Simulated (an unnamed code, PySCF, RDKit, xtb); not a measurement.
# Which structure has the formula CH3AuGe?, part 2 of 2

Given the formula CH3AuGe and nothing else, which arrangement of the atoms is the most stable in the gas at 298.15 K, and what are its properties?

xtb, the unnamed code and PySCF; isolated molecules. The steps go on from the part before.

## (11) The ranking

Energies in kcal/mol from c132a; G adds the thermal terms to the CCSD(T)/def2-TZVP energy. The columns left of the relaxed level are at the tight-binding geometries.

```
label              SMILES     spin  r2SCAN-D4/def2-SVP  PBE0-D4/def2-TZVP  HF/def2-TZVP  MP2/def2-TZVP  CCSD(T)/def2-TZVP     G  share at equilibrium     T1
c132a       [CH3][Ge][Au]  singlet                 0.0                0.0           0.0            0.0                0.0   0.0               100.0 %  0.022
 c536  [CH2]1[GeH][Au]1 ‡  singlet                29.8               30.2          30.0           26.7               27.3  25.6               < 0.1 %  0.020
c702a       [CH3][Ge][Au]  triplet                26.3               24.9           7.0           28.4               26.9  26.3               < 0.1 %  0.022
```

‡ marks the bonded skeleton alone, with all bonds drawn single: no Lewis structure was assigned that passes a check against the bond lengths.

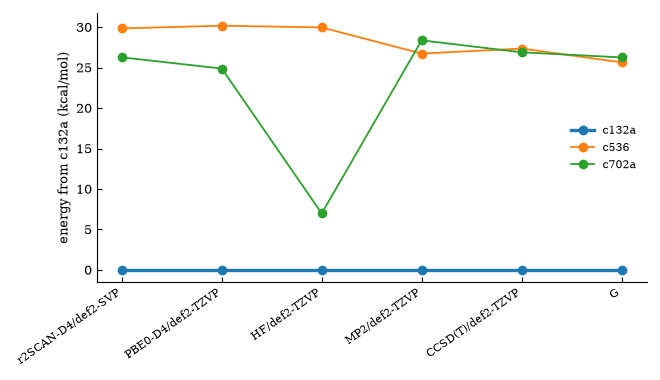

The finalists at each level, measured from c132a.

Lowest found: c132a, `[CH3][Ge][Au]`, a singlet of point group Cs. Bond lengths: C1–Ge3 1.995 Å, Au2–Ge3 2.390 Å, C1–H4 1.092 Å, C1–H5 1.094 Å, C1–H6 1.094 Å. Angles: C1–Ge3–Au2 99.3°, Ge3–C1–H4 110.5°, Ge3–C1–H5 110.4°, Ge3–C1–H6 110.4°, H4–C1–H5 109.3°, H4–C1–H6 109.3°, H5–C1–H6 107.0°.

```xyz
6

C     1.3459   -1.5255    0.7442
Au   -0.5048    0.8928    2.1432
Ge    0.1050   -1.4129    2.3021
H     1.7436   -2.5381    0.6454
H     0.8256   -1.2494   -0.1777
H     2.1743   -0.8216    0.8659
```

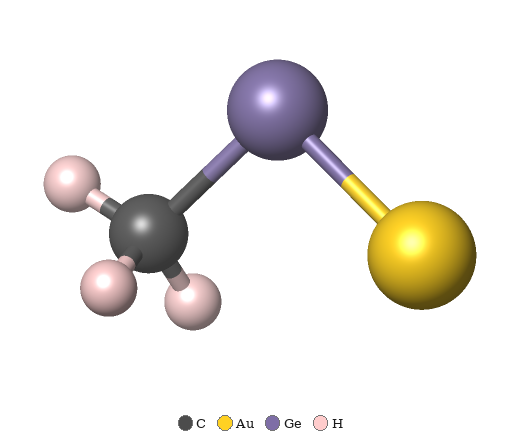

The lowest structure found, seen from a chosen angle (carbon dark grey, gold amber, germanium purple, hydrogen pink).

## (12) Density, orbitals and dipole (PBE0/def2-TZVPD)

Contents of input.yaml:

```yaml
crystal:
  periodic: [false, false, false]
  atoms:
    - {symbol: C, position_ang: [1.345878, -1.525501, 0.744167]}
    - {symbol: Au, position_ang: [-0.504752, 0.892809, 2.143208]}
    - {symbol: Ge, position_ang: [0.105005, -1.412879, 2.302119]}
    - {symbol: H, position_ang: [1.743584, -2.538134, 0.645378]}
    - {symbol: H, position_ang: [0.825640, -1.249415, -0.177659]}
    - {symbol: H, position_ang: [2.174341, -0.821592, 0.865921]}
basis:
  gaussian:
    orbitals: def2-TZVPD
hamiltonian:
  xc: pbe0
output: {forces: true, orbitals: {seedname: orbitals}}
```

Started as:

```sh
$ dft run input.yaml --threads 2 --pin off --max-ram 4350MiB --events-out events.jsonl --progress --plain --runs-dir runs
```

The log of the run, shortened:

```text
Warning: RAYON_NUM_THREADS=2 ignored (pool sized by the plan → 2); use --threads N
Functional definition: PBE0
  name "PBE0"
[...]
1164 factors; their error is unknown
[...]
mean field -61289.75063690 eV, -2252.3567922210 hartree, gradient 3.1e-5 eV, S^2 0.000000; 0 other end points of the search recorded, 0 dependent functions left out
[...]
reference -61289.75066845 eV, -2252.3567933803 hartree; 30, 30 occupied and 131, 131 virtual orbitals, 1164 factors
Total energy: -61289.75066845 eV, -2252.3567933803 hartree
Atom 0 at     1.345878    -1.525501     0.744167 Å, force     0.003439    -0.008928    -0.000658 eV/Å
Atom 1 at    -0.504752     0.892809     2.143208 Å, force    -0.006899     0.001216     0.008442 eV/Å
Atom 2 at     0.105005    -1.412879     2.302119 Å, force     0.003615     0.010696    -0.009123 eV/Å
Atom 3 at     1.743584    -2.538134     0.645378 Å, force     0.000214    -0.002872     0.000891 eV/Å
Atom 4 at     0.825640    -1.249415    -0.177659 Å, force    -0.000953    -0.000305    -0.000358 eV/Å
Atom 5 at     2.174341    -0.821592     0.865921 Å, force     0.000584     0.000192     0.000806 eV/Å
Dipole moment:     0.133643    -0.121508    -0.122858 e Å
```

It took 4.8 s on 2 threads of Arm Neoverse V1, shared host.

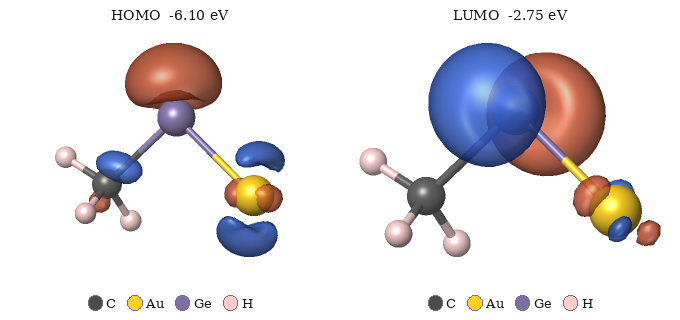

Frontier orbitals of this run, surfaces at ±0.2 Å^-3/2.

## (13) Frequencies after a tight-binding relaxation (GFN2-xTB)

Contents of start.xyz:

```xyz
6
c132a
C      1.345878    -1.525501     0.744167
Au    -0.504752     0.892809     2.143208
Ge     0.105005    -1.412879     2.302119
H      1.743584    -2.538134     0.645378
H      0.825640    -1.249415    -0.177659
H      2.174341    -0.821592     0.865921
```

Started as:

```sh
$ xtb start.xyz --gfn 2 --ohess tight
```

The log of the run, shortened:

```text
* xtb version 6.7.1
[...]
          :  # basis functions                  27          :
[...]
          :  # electrons                        22          :
[...]
          :  Hamiltonian                  GFN2-xTB          :
[...]
          :  net charge                          0          :
          :  unpaired electrons                  0          :
[...]
   *** convergence criteria satisfied after 11 iterations ***
[...]
   *** GEOMETRY OPTIMIZATION CONVERGED AFTER 7 ITERATIONS ***
[...]
   *** convergence criteria satisfied after 3 iterations ***
[...]
         ::                     SUMMARY                     ::
         :::::::::::::::::::::::::::::::::::::::::::::::::::::
         :: total energy              -9.458940166180 Eh    ::
         :: gradient norm              0.000173798079 Eh/a0 ::
         :: HOMO-LUMO gap              2.160135914500 eV    ::
         ::.................................................::
         :: SCC energy                -9.517680809579 Eh    ::
         :: -> isotropic ES           -0.002073127546 Eh    ::
         :: -> anisotropic ES          0.000300814539 Eh    ::
         :: -> anisotropic XC          0.001928337606 Eh    ::
         :: -> dispersion             -0.003566125576 Eh    ::
         :: repulsion energy           0.058740643399 Eh    ::
         :: add. restraining           0.000000000000 Eh    ::
         :: total charge              -0.000000000000 e     ::
         :::::::::::::::::::::::::::::::::::::::::::::::::::::
[...]
        11        2.0000           -0.3205970              -8.7239 (HOMO)
        12                         -0.2412135              -6.5638 (LUMO)
[...]
     #   Z          covCN         q      C6AA      α(0)
     1   6          3.646    -0.188    24.586     7.126
     2  79          0.879     0.026   293.511    32.839
     3  32          1.752     0.126   254.383    33.337
     4   1          0.924     0.008     2.929     2.677
     5   1          0.925     0.014     2.819     2.626
     6   1          0.925     0.014     2.819     2.626
[...]
          | TOTAL ENERGY               -9.458940166180 Eh   |
          | TOTAL ENTHALPY             -9.417528225356 Eh   |
          | TOTAL FREE ENERGY          -9.455179960335 Eh   |
          | GRADIENT NORM               0.000173796684 Eh/α |
[...]
```

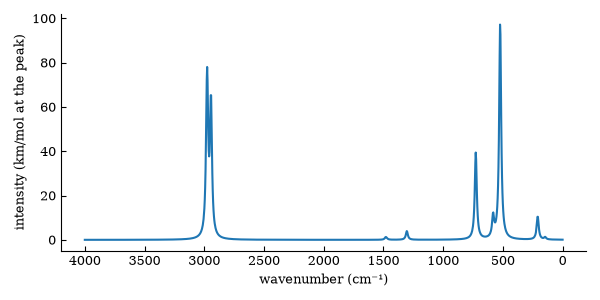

Harmonic infrared spectrum, unscaled, lines broadened by 10 cm⁻¹.

## (14) Electronic excitations (TD-PBE0/def2-SVPD)

An in-house driver calls PySCF's response routines at TD-PBE0/def2-SVPD; it has no typed input.

The log of the run:

```text
coarse grid: 28952 points
cycle   1  E = -2250.7271302712  dE = -1.111e+01  |g| = 2.002e+00  |ddm| = 1.083e+01
cycle   2  E = -2222.8484110469  dE =  2.788e+01  |g| = 5.554e+00  |ddm| = 3.963e+01
cycle   3  E = -2251.4387624742  dE = -2.859e+01  |g| = 1.171e+00  |ddm| = 3.940e+01
cycle   4  E = -2251.8856768537  dE = -4.469e-01  |g| = 8.134e-01  |ddm| = 3.052e+00
cycle   5  E = -2252.0315930118  dE = -1.459e-01  |g| = 2.040e-01  |ddm| = 1.105e+00
cycle   6  E = -2252.0453843148  dE = -1.379e-02  |g| = 7.257e-02  |ddm| = 3.520e-01
cycle   7  E = -2252.0464174684  dE = -1.033e-03  |g| = 3.115e-02  |ddm| = 1.009e-01
cycle   8  E = -2252.0466439067  dE = -2.264e-04  |g| = 1.216e-02  |ddm| = 4.699e-02
cycle   9  E = -2252.0466719612  dE = -2.805e-05  |g| = 3.190e-03  |ddm| = 1.487e-02
cycle  10  E = -2252.0466747635  dE = -2.802e-06  |g| = 9.489e-04  |ddm| = 5.451e-03
final grid: 55952 points
cycle  11  E = -2252.0466627734  dE =  1.699e-07  |g| = 1.314e-03  |ddm| = 3.323e-03
cycle  12  E = -2252.0466622173  dE =  5.561e-07  |g| = 1.965e-03  |ddm| = 3.911e-03
cycle  13  E = -2252.0466631873  dE = -9.700e-07  |g| = 2.983e-04  |ddm| = 2.563e-03
cycle  14  E = -2252.0466632099  dE = -2.256e-08  |g| = 3.059e-05  |ddm| = 4.105e-04
cycle  15  E = -2252.0466632101  dE = -1.892e-10  |g| = 5.962e-06  |ddm| = 3.705e-05
converged SCF energy = -2252.0466632101

Static polarisability (au): isotropic 89.014, principal 62.896 80.187 123.957

Singlet excitations
state   eV       nm        f      main configurations
  1   2.0656    600.2   0.00016   H->L 1.00
  2   3.2329    383.5   0.01411   H-1->L 0.99
  3   3.7335    332.1   0.25889   H->L+1 0.90
  4   4.1501    298.7   0.00241   H-2->L 0.97
  5   4.1590    298.1   0.00192   H-3->L 0.99
  6   4.3742    283.4   0.01778   H-1->L+1 0.96
  7   4.6856    264.6   0.00725   H-4->L 0.99
  8   4.9139    252.3   0.00007   H-2->L+1 0.99

Triplet excitations (Tamm-Dancoff, eV): 1.3014 2.5926 2.7731
```

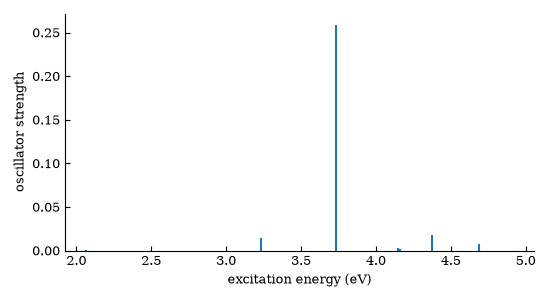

Vertical excitations as sticks.

The roots found:

```
excited state  energy (eV)  strength
            1        2.066    0.0002
            2        3.233    0.0141
            3        3.733    0.2589
            4        4.150    0.0024
            5        4.159    0.0019
            6        4.374    0.0178
            7        4.686    0.0073
            8        4.914    0.0001
```

## (15) The cation at the same geometry (PBE0/def2-TZVPD)

Contents of input.yaml:

```yaml
basis:
  gaussian: {orbitals: def2-TZVPD}
crystal:
  periodic: [false, false, false]
  atoms:
    - symbol: C
      position_ang: [1.345878, -1.525501, 0.744167]
    - symbol: Au
      position_ang: [-0.504752, 0.892809, 2.143208]
    - symbol: Ge
      position_ang: [0.105005, -1.412879, 2.302119]
    - symbol: H
      position_ang: [1.743584, -2.538134, 0.645378]
    - symbol: H
      position_ang: [0.825640, -1.249415, -0.177659]
    - symbol: H
      position_ang: [2.174341, -0.821592, 0.865921]
total_charge: 1
magnetization: {spin_polarized: true, initial_magnetization: 1}
hamiltonian: {xc: pbe0}
```

Started as:

```sh
$ dft run input.yaml --threads 2 --pin off --max-ram 4350MiB --events-out events.jsonl --progress --plain --runs-dir runs
```

The log of the run:

```text
Warning: RAYON_NUM_THREADS=2 ignored (pool sized by the plan → 2); use --threads N
[... 2 set-up lines as earlier in the session ...]
  parameter a = 0.25
  parameter kappa = 0.804
  parameter beta = 0.06672455060314922
  exchange = (1 - a)*pbe_x(kappa = kappa, mu = beta*pi^2/3) + a*exact_x
  correlation = pbe_c(beta = beta)
1164 factors; their error is unknown
mean field evaluation 1: about -61266.6828 eV, gradient 5.8e1 eV
mean field evaluation 2: about -61207.5052 eV, gradient 1.3e2 eV
mean field evaluation 4: about -61280.9346 eV, gradient 1.1e1 eV
mean field evaluation 8: about -61281.5038 eV, gradient 1.0e-1 eV
mean field evaluation 16: about -61281.7722 eV, gradient 1.5e-3 eV
mean field -61281.77221156 eV, -2252.0635904979 hartree, gradient 5.4e-5 eV, S^2 0.759743; 0 other end points of the search recorded, 0 dependent functions left out
reference -61281.77224290 eV, -2252.0635916494 hartree; 30, 29 occupied and 131, 132 virtual orbitals, 1164 factors
Total energy: -61281.77224290 eV, -2252.0635916494 hartree
```

Wall time 7.5 s (2 threads of Arm Neoverse V1, shared host); peak memory 0.52 GiB.

Difference from the parent: 7.98 eV.

## (16) The anion at the same geometry (PBE0/def2-TZVPD)

Contents of input.yaml:

```yaml
crystal:
  periodic: [false, false, false]
  atoms:
    - {symbol: C, position_ang: [1.345878, -1.525501, 0.744167]}
    - {symbol: Au, position_ang: [-0.504752, 0.892809, 2.143208]}
    - {symbol: Ge, position_ang: [0.105005, -1.412879, 2.302119]}
    - {symbol: H, position_ang: [1.743584, -2.538134, 0.645378]}
    - {symbol: H, position_ang: [0.825640, -1.249415, -0.177659]}
    - {symbol: H, position_ang: [2.174341, -0.821592, 0.865921]}
basis:
  gaussian:
    orbitals: def2-TZVPD
total_charge: -1
magnetization:
  spin_polarized: true
  initial_magnetization: 1
hamiltonian:
  xc: {name: PBE0}
scf:
  lower_state_search: "off"
```

Started as:

```sh
$ dft run input.yaml --threads 2 --pin off --max-ram 4350MiB --events-out events.jsonl --progress --plain --runs-dir runs
```

The log of the run, shortened:

```text
Warning: RAYON_NUM_THREADS=2 ignored (pool sized by the plan → 2); use --threads N
[... 2 set-up lines as earlier in the session ...]
[...]
1164 factors; their error is unknown
[...]
mean field -61290.86311787 eV, -2252.3976751425 hartree, gradient 2.7e-6 eV, S^2 0.755924; 0 other end points of the search recorded, 0 dependent functions left out
reference -61290.86314904 eV, -2252.3976762880 hartree; 31, 30 occupied and 130, 131 virtual orbitals, 1164 factors
Total energy: -61290.86314904 eV, -2252.3976762880 hartree
Checks for a lower state left out: stability, starts, cluster_reference, orbital_swaps, neighbouring_geometries, increment
```

Wall time 4.5 s (2 threads of Arm Neoverse V1, shared host); peak memory 0.47 GiB.

Parent less the species with the added electron: 1.11 eV.

## (17) The triplet at the same geometry (PBE0/def2-TZVPD)

input.yaml, as its differences from that of step 16:

```diff
@@ -12,9 +12,6 @@
     orbitals: def2-TZVPD
-total_charge: -1
 magnetization:
   spin_polarized: true
-  initial_magnetization: 1
+  initial_magnetization: 2
 hamiltonian:
   xc: {name: PBE0}
-scf:
-  lower_state_search: "off"
```

Started as:

```sh
$ dft run input.yaml --threads 2 --pin off --max-ram 4350MiB --events-out events.jsonl --progress --plain --runs-dir runs
```

The log of the run, shortened:

```text
Warning: RAYON_NUM_THREADS=2 ignored (pool sized by the plan → 2); use --threads N
[... 7 set-up lines as earlier in the session ...]
1164 factors; their error is unknown
mean field evaluation 1: about -61281.1871 eV, gradient 3.9e1 eV
mean field evaluation 2: about -61271.0885 eV, gradient 5.4e1 eV
mean field evaluation 4: about -61287.9342 eV, gradient 7.4e0 eV
mean field evaluation 8: about -61288.1721 eV, gradient 1.2e-1 eV
mean field evaluation 16: about -61288.4330 eV, gradient 2.3e-3 eV
mean field -61288.43299899 eV, -2252.3083699211 hartree, gradient 4.8e-5 eV, S^2 2.008536; 2 other end points of the search recorded, 0 dependent functions left out
reference -61288.43303282 eV, -2252.3083711642 hartree; 31, 29 occupied and 130, 132 virtual orbitals, 1164 factors
Total energy: -61288.43303282 eV, -2252.3083711642 hartree
```

Wall time 9.3 s (2 threads of Arm Neoverse V1, shared host); peak memory 0.52 GiB.

It lies 1.32 eV above the singlet.

## (18) Results

What follows sums up all 2 parts.

| quantity | value |
| --- | --- |
| lowest structure found | [CH3][Ge][Au], singlet, Cs |
| next finalist | [CH2]1[GeH][Au]1 ‡, singlet, 25.6 kcal/mol higher in G |
| share at equilibrium, among the finalists | 100.0 % |
| funnel | 29 starts, 14 minima at GFN2-xTB, 7 screening runs, 3 relaxed, 3 ranked |
| harmonic wavenumbers, lowest and highest (PBE0-D4/def2-TZVP) | 92 and 3134 cm⁻¹ |
| rotational constants, same geometry | 0.3369, 0.04445, 0.03956 cm⁻¹ |
| dipole moment (PBE0/def2-TZVPD) | 1.05 D |
| HOMO energy (PBE0/def2-TZVPD) | -6.10 eV |
| LUMO energy (PBE0/def2-TZVPD) | -2.75 eV |
| HOMO–LUMO gap (PBE0/def2-TZVPD) | 3.36 eV |
| lowest excitation (TD-PBE0/def2-SVPD) | 2.07 eV (f = 0.000) |
| strongest of the states computed, same level | 3.73 eV (f = 0.259) |
| lowest triplet excitation, same level, Tamm-Dancoff | 1.30 eV |
| vertical ionisation energy | 7.98 eV |
| vertical electron affinity | 1.11 eV |
| vertical triplet less singlet | +1.32 eV |

What this shows: `[CH3][Ge][Au]` comes out lowest. The margin of 25.6 kcal/mol over the next finalist is beyond the usual error of the last level; it says nothing of structures that weren't ranked. r2SCAN-D4/def2-SVP, PBE0-D4/def2-TZVP, HF/def2-TZVP and MP2/def2-TZVP already put its bonding pattern lowest among the structures in one piece. A large T1 diagnostic among the finalists warns that one reference determinant may not suffice. It concerns: the winner; the finalist [CH2]1[GeH][Au]1 ‡ (singlet). Spin-orbit coupling, which matters for elements this heavy, is left out. Lowest found is not proven lowest: the search is finite, and each finalist counts with one conformer. Patterns outside the rules of the enumeration were met only by chance. The lowest isomer need not be the one that is made and kept in a bottle, which depends on barriers.

‡ marks the bonded skeleton alone, with all bonds drawn single: no Lewis structure was assigned that passes a check against the bond lengths.
